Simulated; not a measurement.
**C₃H₅AlF₄: density, localisation and related maps**

The calculation's input:

```
crystal:
  periodic: [false, false, false]
  atoms:
    - {symbol: C, position_ang: [-1.354998, 1.869573, -0.161021]}
    - {symbol: C, position_ang: [0.472471, -0.246736, 1.685355]}
    - {symbol: C, position_ang: [0.009134, -0.354808, 2.957134]}
    - {symbol: Al, position_ang: [-1.646138, 0.159149, 0.725426]}
    - {symbol: F, position_ang: [-1.677623, -1.274523, -0.169214]}
    - {symbol: F, position_ang: [-2.557516, 0.098607, 2.156599]}
    - {symbol: F, position_ang: [-0.073087, 0.646982, 3.792698]}
    - {symbol: F, position_ang: [-0.444853, -1.457498, 3.485478]}
    - {symbol: H, position_ang: [-1.091382, 2.669688, 0.560965]}
    - {symbol: H, position_ang: [-2.282195, 2.189641, -0.681632]}
    - {symbol: H, position_ang: [-0.552966, 1.808853, -0.925066]}
    - {symbol: H, position_ang: [0.620771, -1.164961, 1.100648]}
    - {symbol: H, position_ang: [0.965621, 0.687651, 1.386481]}
basis:
  gaussian:
    orbitals: def2-SVPD
hamiltonian:
  xc: pbe0
output:
  forces: true
  orbitals: {seedname: orbitals}
```

Launched as:

```sh
dft run input.yaml --threads 2 --pin off --max-ram 5220MiB --events-out events.jsonl --progress --plain --runs-dir runs
```

Geometry: PBE-D3(BJ)/def2-SVP.

The calculation used isolated molecule in a Gaussian basis; Kohn-Sham density functional theory, functional PBE0.

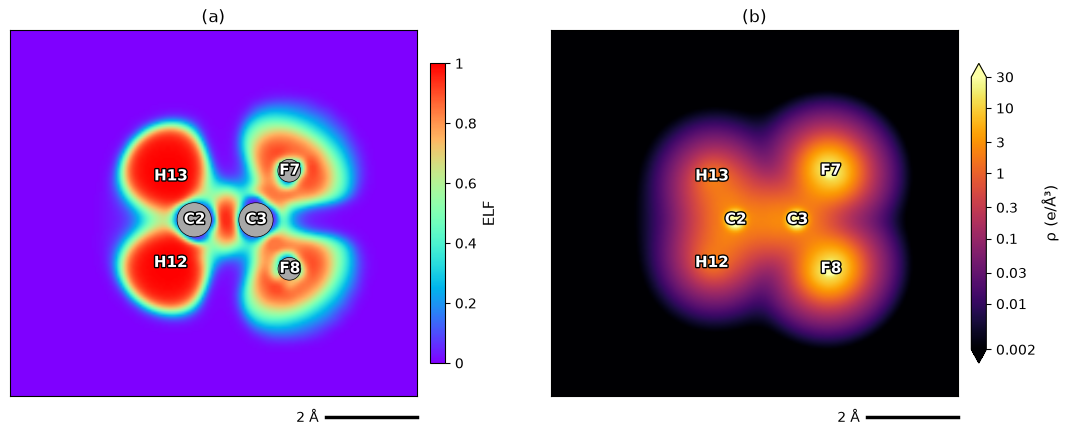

Figure 1. (a) electron localisation function; (b) total electron density on the plane of atoms C2, C3 and F8. Grey discs cover the atomic cores in the ELF map.

### Describe what can be read from this map.

The section cuts through C, F and H sites. C–F (1.30 Å): ρ at the midpoint is about 2.6 e/Å³; the ELF peaks at about 0.85 between the atoms, as expected for a polar covalent bond. C–C (1.36 Å): the density is about 2.2 e/Å³ at the midpoint; the ELF peaks at about 0.95 between the atoms: a covalent bond. C–H (1.10 Å): the density is about 1.9 e/Å³ at the midpoint; the ELF climbs to about 1 towards the hydrogen, as it does in any bond to H (a covalent bond by its length). The ELF also peaks beside F8 and F7, away from the bonds: lone-pair regions.

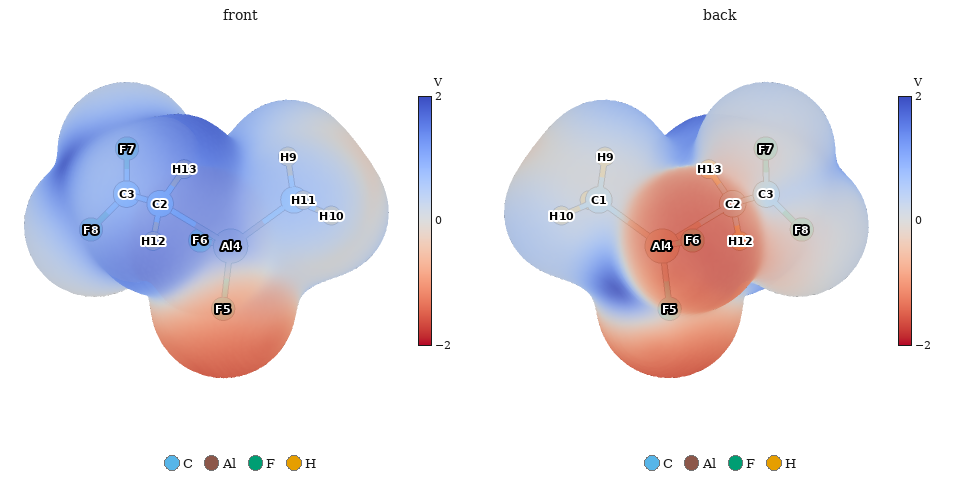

Figure 2. The molecular electrostatic potential painted on the density surface at 0.001 e/bohr³, seen from the front and from behind; red is negative and blue positive.

### Where is the surface potential most negative and most positive?

The most negative region (about −1.4 V) lies over F5 and F6, the most positive (about +1.7 V) over C3, Al4 and H13.

### How polar is the molecule by this calculation?

Its dipole moment is 4.02 D.

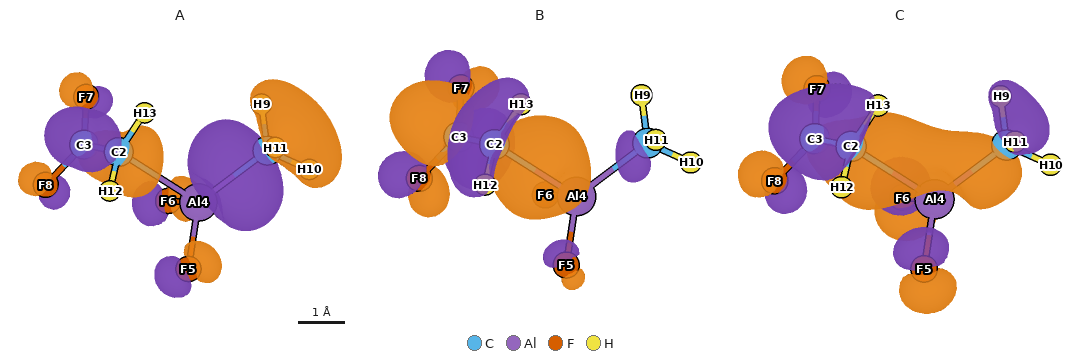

Figure 3. Three frontier orbitals at ±0.1 Å⁻³ᐟ² (orange and purple are the two phases), in no order.

### Order the three orbitals by energy and name them.

C is the HOMO−1 (−9.71 eV). Its weight (Hirshfeld) is mainly on C2 (about 30 %), C3 (about 15 %), F6 (about 10 %), Al4 (about 10 %), C1 (about 10 %) and F5 (about 10 %). A is the HOMO (−8.53 eV). It lies mainly on C1 (about 45 %), Al4 (about 15 %), C2 (about 10 %) and C3 (about 5 %). B is the LUMO (−1.91 eV). It lies mainly on C3 (about 40 %), C2 (about 20 %), Al4 (about 10 %), F7 (about 10 %) and F8 (about 10 %).

### What is the HOMO–LUMO gap?

6.62 eV between the orbital energies.

Timing: the run behind this (13 atoms in its input) took 25 s on 2 threads of AMD EPYC (Zen 3). The host was shared, so the time is rough. The program was a development build.
